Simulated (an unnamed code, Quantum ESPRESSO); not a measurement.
# Are band offsets transitive? AlP, CuCl and GaP

Method. Quantum ESPRESSO 7.5, LDA with GBRV files. Each pair is a 5 + 5 layer (110) superlattice with atoms on ideal cubic sites at the pair's mean lattice constant; bulk valence tops are placed on the mean potential of each half. An offset X/Y is the valence top of Y less that of X.

```
interface  a (Å)  valence offset (eV)
 AlP/CuCl  5.356               −0.048
 CuCl/GaP  5.356               +0.321
```

To predict: What is the offset AlP/GaP, computed at a = 5.4 Å?

**Fit.** If offsets were properties of the bulk crystals alone, they would add: −0.048 + (+0.321) = +0.273 eV.

**The withheld run.** +0.527 eV; the sum misses by −0.254 eV. The rule fails by more than 0.15 eV here. The three lattice constants differ by up to 0.8 %, so strain shifts of the valence tops enter the miss along with interface dipoles.

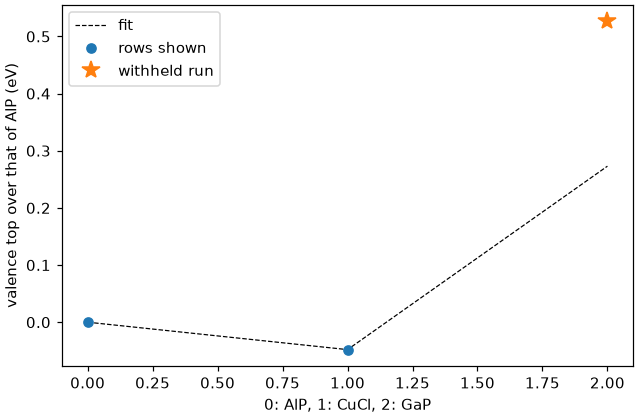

The rows shown, the fit and the withheld run.

Caveats: No interface relaxation, no spin-orbit coupling, thickness untested.

Measured cost of this study's runs, whether or not they are used above (LDA), on shared hosts:

| program | run | formula | atoms | k-mesh | cutoff | hardware | runs | wall time |
| --- | --- | --- | --- | --- | --- | --- | --- | --- |
| Quantum ESPRESSO's pw.x | SCF | various | 4 to 20 | 6×8×1 to 6×8×8 | 40 Ry | 4 MPI ranks of Arm Neoverse V1 | 9 | 7.4 s to 14 min each |
| Quantum ESPRESSO's pw.x | bands at fixed density | AlP; CuCl; GaP | 4 | – | 40 Ry | 4 MPI ranks of Arm Neoverse V1 | 6 | 15 to 28 s each |
| Quantum ESPRESSO's average.x | – | various | 4 to 20 | – | – | 1 thread of Arm Neoverse V1 | 9 | 0.47 to 0.55 s each |

Each time is that of one step. Some steps read the files of earlier runs, which need not all be listed here.

[Logs are printed without paths, hosts, clocks, repeated set-up lines and the standing remarks that a program may print on its own settings, such as how far it seeks lower states.]
